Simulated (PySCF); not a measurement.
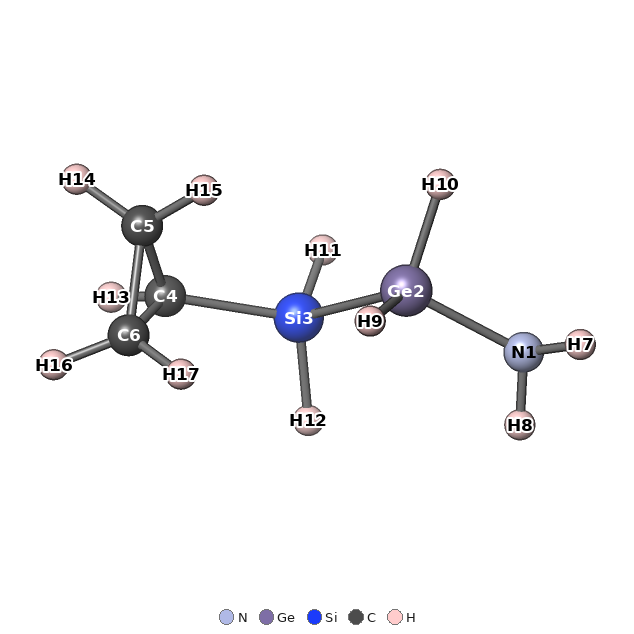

The geometry was computed by an optimisation with GFN2-xTB. No frequency run is at hand to confirm it as a minimum. Method: B3LYP/pcJ-1 (pcSseg-1 on Ge) indirect spin-spin coupling, non-relativistic, gas phase (PySCF 2.14.0). Isotopes: 13C, 1H, 15N, 29Si.

Give the spin–spin coupling constants of these pairs, with the number of bonds between them: Si3/H12, Si3/C4, Si3/C5, Si3/H13, Si3/C6, Si3/H7, Si3/H14, Si3/H17.

```csv
pair,bonds apart,J (Hz)
"Si3, H12",1,−202.1
"Si3, C4",1,−63.3
"Si3, C5",2,1.3
"Si3, H13",2,−4.2
"Si3, C6",2,1.6
"Si3, H7",3,−10.5
"Si3, H14",3,−5.2
"Si3, H17",3,−9.5
```

The geometry is semi-empirical. Around Ge, Si such bond lengths and angles can be off by a tenth of an ångström or more and by several degrees, and values that hang on the shape move with them.

Timing: the PySCF run behind this (17 atoms in its input) took 3.9 min of wall time on one thread of Arm Neoverse N1, with a peak memory of 1.3 GiB. The host was shared with other jobs, which can slow a run.
